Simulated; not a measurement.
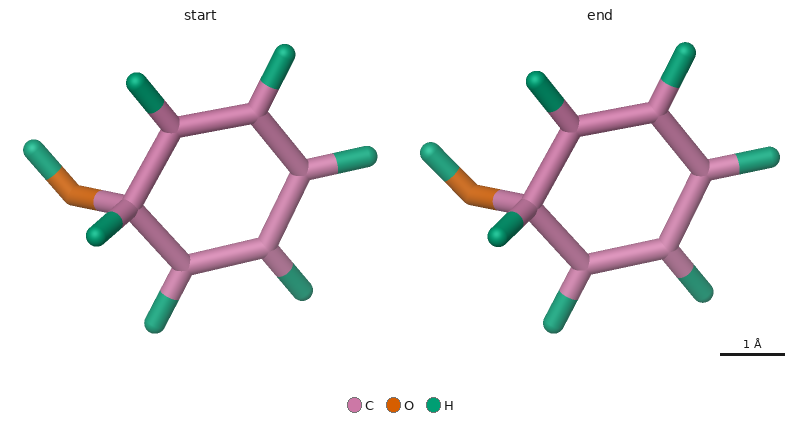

The structure of C$_{6}$H$_{7}$O (multiplicity 2) before (left) and after (right) a constrained relaxation, at one scale.

The picture is a stick view, seen at a tilt.

The reaction that was planned forms C1–O7 (atoms numbered from 1 in input order).

Level of theory: UKS PBE0-D4/def2-SVP.

The input:
```yaml
crystal:
  periodic: [false, false, false]
  atoms:
    - {symbol: C, position_ang: [-0.748700, -0.818600, 0.707300]}
    - {symbol: C, position_ang: [0.533900, -1.037200, 0.026200]}
    - {symbol: C, position_ang: [0.935600, 0.071700, -0.887800]}
    - {symbol: C, position_ang: [0.190900, 1.201300, -0.995100]}
    - {symbol: C, position_ang: [-0.997500, 1.364800, -0.267000]}
    - {symbol: C, position_ang: [-1.443700, 0.340300, 0.584700]}
    - {symbol: O, position_ang: [1.293000, -1.110000, 1.216400]}
    - {symbol: H, position_ang: [-1.061400, -1.596800, 1.384300]}
    - {symbol: H, position_ang: [0.587200, -2.009200, -0.504600]}
    - {symbol: H, position_ang: [1.858900, -0.051400, -1.435500]}
    - {symbol: H, position_ang: [0.516500, 1.996800, -1.650900]}
    - {symbol: H, position_ang: [-1.558200, 2.281700, -0.351400]}
    - {symbol: H, position_ang: [-2.346700, 0.492200, 1.158100]}
    - {symbol: H, position_ang: [2.240300, -1.125800, 1.015100]}
basis:
  gaussian: {orbitals: def2-SVP}
magnetization: {spin_polarized: true, initial_magnetization: 1}
hamiltonian: {xc: pbe0, dispersion: d4}
relax: {f_tol: 0.08, max_steps: 120, escape_saddle: false, constraints: [{distance: [0, 6]}]}
```

### What changed between the two?

H14 moves most after the best rigid fit: 0.080 Å. By element the largest moves are H 0.080 Å, C 0.027 Å, O 0.017 Å. Among the contacts that change: C3–H10 1.081 → 1.096 Å, C1–H8 1.078 → 1.093 Å, C4–C5 1.403 → 1.417 Å, C5–C6 1.405 → 1.419 Å. The optimiser took 4 steps.

The PBE0-D4/def2-SVP run behind this (14 atoms in its input) took 15 s of wall time on one NVIDIA H100 GPU, with 2 threads (processor not recorded). The GPU was shared with other jobs. The program was a development build.
